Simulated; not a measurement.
# Layer-resolved density of states of Rb/Au(111)

The density of states of Rb/Au(111), projected onto the atoms of each layer (PBEsol, 6 × 6 k-points in the plane). Symbols along the top name the layers, the dashed line is the Fermi level. The brightest or darkest 1 % of values share one colour.

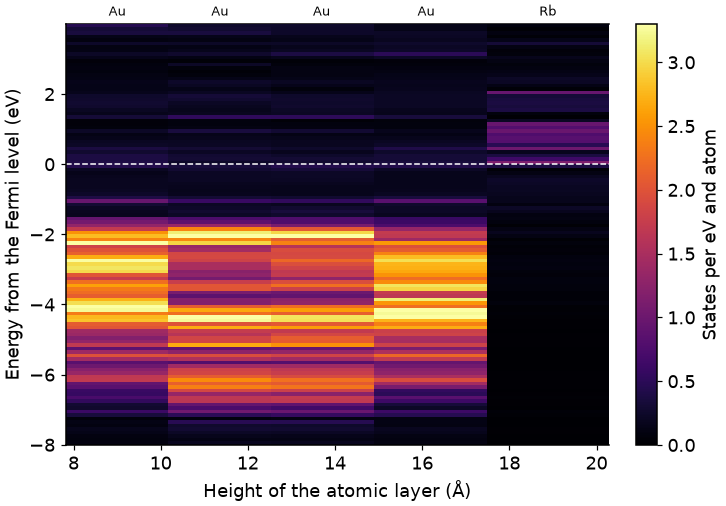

Within 1 eV of the Fermi level the Rb layer at 18.9 Å (one atom a cell, where full layers have four) has the most states, 0.46 per eV and atom, and the Au layers at 11.4, 13.7 and 16.1 Å the fewest, 0.23. There is one Rb atom to 28.8 Å² of surface. Rb sits on the upper face alone, at bridge sites; whether it would rather sit elsewhere isn't told here. The lower face is bare. Spin–orbit coupling is left out.

Values given without a source come from calculations.

Measured cost: 2 min on 4 threads of AMD EPYC 9R45 (Zen 5), shared host (relaxation of atoms and DOS, PBEsol, RbAu16, 17 atoms, k-mesh 6×6×1, cutoff 420 eV).
